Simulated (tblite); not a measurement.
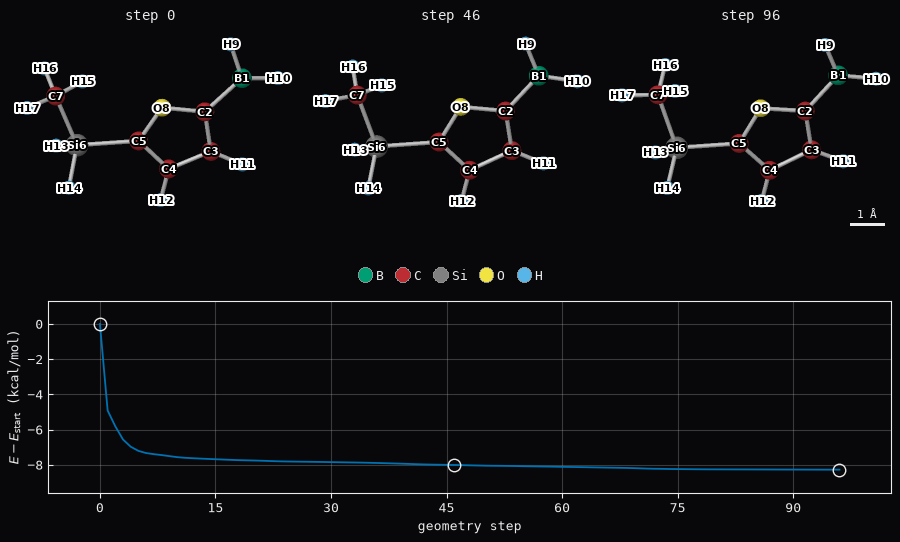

Frames of a relaxation of C5H9BOSi, marked on the history of the run. Style: ball-and-stick. Shown at a tilt.

Computed with GFN2-xTB geometry optimisation, gas phase in tblite. 

What happens along the run?

Answer. H16 moves most after the best rigid fit: 0.63 Å. Largest moves by element: H 0.63 Å, B 0.16 Å, Si 0.12 Å, C 0.11 Å, O 0.04 Å. Among the contacts that change: C2–O8 1.302 → 1.362 Å, B1–C2 1.564 → 1.519 Å, C5–Si6 1.845 → 1.880 Å, Si6–C7 1.862 → 1.893 Å. Among the angles between lasting bonds that change: Si6–C5–O8 123.4° → 118.1°, H9–B1–H10 116.3° → 121.3°, B1–C2–C3 127.5° → 131.4°. Among other motions, torsion angles change about Si6–C7 by about 35°. After 96 geometry steps the energy has fallen by 8.27 kcal/mol. From step 0 to 46: H10 moves most (0.26 Å), energy −8.00 kcal/mol. From step 46 to 96: H atoms move most (0.38 Å), energy −0.27 kcal/mol.

The GFN2-xTB geometry optimisation behind this (17 atoms in its input) took 1.1 s (wall time) on one thread of Arm Neoverse N1, with a peak memory of 0.18 GiB. The host was shared, so the time is rough.
